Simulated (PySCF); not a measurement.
Ra: atomic calculation

System: Ra, configuration 1s2 2s2 2p6 3s2 3p6 3d10 4s2 4p6 4d10 4f14 5s2 5p6 5d10 6s2 6p6 7s1 7p1, multiplicity 3.
Method: unrestricted B3LYP, aug-cc-pVQZ-X2C, spin-free X2C-1e, Gaussian nucleus (PySCF).

## Output (extracts)
```
damping factor = 0
level_shift factor = 0
DIIS = <class 'pyscf.scf.diis.CDIIS'>
diis_start_cycle = 1
diis_space = 10
diis_damp = 0
SCF conv_tol = 1e-09
SCF conv_tol_grad = None
number electrons alpha = 45  beta = 43
XC functionals = B3LYP
    P. J. Stephens, F. J. Devlin, C. F. Chabalowski, and M. J. Frisch.,  J. Phys. Chem. 98, 11623 (1994)
cycle= 1 E= -24978.8705664498  delta_E= -0.00624  |g|= 0.0128  |ddm|= 5.13
cycle= 2 E= -24978.8706831214  delta_E= -0.000117  |g|= 0.0054  |ddm|= 0.407
cycle= 3 E= -24978.8706948078  delta_E= -1.17e-05  |g|= 0.000353  |ddm|= 0.212
cycle= 4 E= -24978.870695326  delta_E= -5.18e-07  |g|= 7.51e-05  |ddm|= 0.0144
cycle= 5 E= -24978.87069537  delta_E= -4.4e-08  |g|= 2.03e-05  |ddm|= 0.00308
cycle= 6 E= -24978.8706953722  delta_E= -2.19e-09  |g|= 3.56e-06  |ddm|= 0.000606
cycle= 7 E= -24978.8706953723  delta_E= -1.46e-10  |g|= 1.02e-06  |ddm|= 0.000104
converged SCF energy = -24978.8706953723  <S^2> = 2.0000993  2S+1 = 3.0000662
```

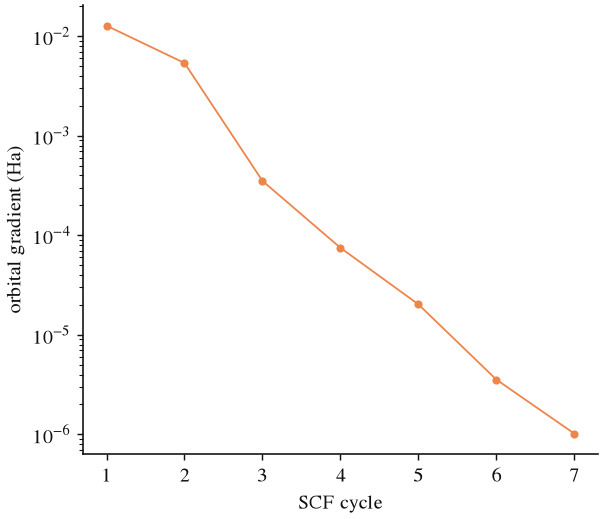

*Convergence: orbital gradient against the SCF cycle.*

The residual falls at every step. It goes from 0.013 to 1.0×10⁻⁶ in 7 steps.

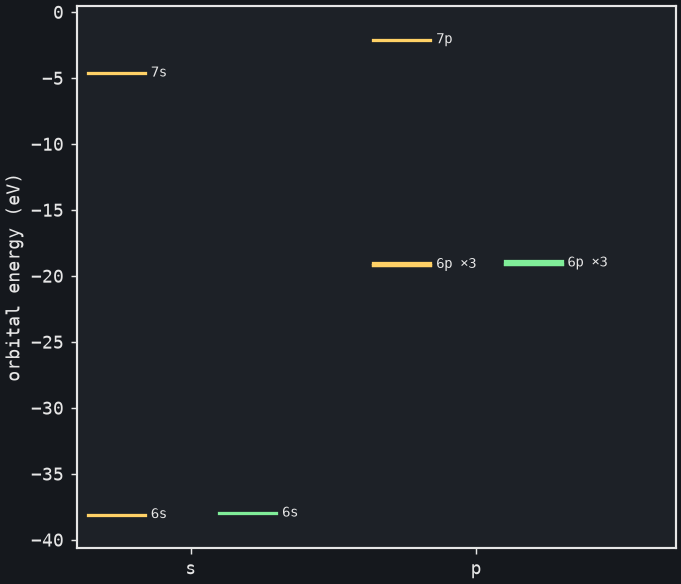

*Orbital energies of the mean field, from the top down to −38.1 eV, by angular momentum, α spin at the left of each column and β at the right; ×n counts the orbitals under one label. Empty levels that the record names by l alone aren't drawn.*

The highest filled orbital is 7p α at −2.10 eV, the lowest empty one s β at −3.09 eV.

## The input
```python
from pyscf import gto, scf, dft, mp, cc
import basis_set_exchange as bse
mol = gto.M(atom="Ra 0 0 0", charge=0, spin=2, symmetry="D2h",
            basis=gto.basis.parse(bse.get_basis("aug-cc-pVQZ-X2C", elements=["Ra"], fmt="nwchem", header=False)),
            nucmod="G")
mf = dft.UKS(mol, xc="B3LYP").sfx2c1e()
mf.irrep_nelec = {'Ag': (13, 12), 'B1g': (3, 3), 'B2g': (3, 3), 'B3g': (3, 3), 'Au': (1, 1), 'B1u': (7, 7), 'B2u': (8, 7), 'B3u': (7, 7)}
mf.kernel()
```

The script is an equivalent of what the driver set up; the driver started from orbitals of its own, so the log can be shorter than this script's would be, and it computed the properties (radii, ⟨L²⟩, response) afterwards. It held the occupations shell by shell, which the script's counts by irreducible representation don't always enforce.

Launched within a batch (the task file carries these settings):
```bash
OMP_NUM_THREADS=1 python <driver script> TASK.json OUT
```

## Results in brief

| quantity | value |
| --- | --- |
| outcome | converged |
| total energy | −24978.8707 hartree |
| ⟨S²⟩ | 2.000 |
| ⟨L²⟩ | 2.01 |
| SCF iterations | 7 |
| hardware | 1 thread of Arm Neoverse N1, 15 GiB of memory available, shared host |
| wall time | 16 s |

## Notes

This is not the ground configuration of the species.
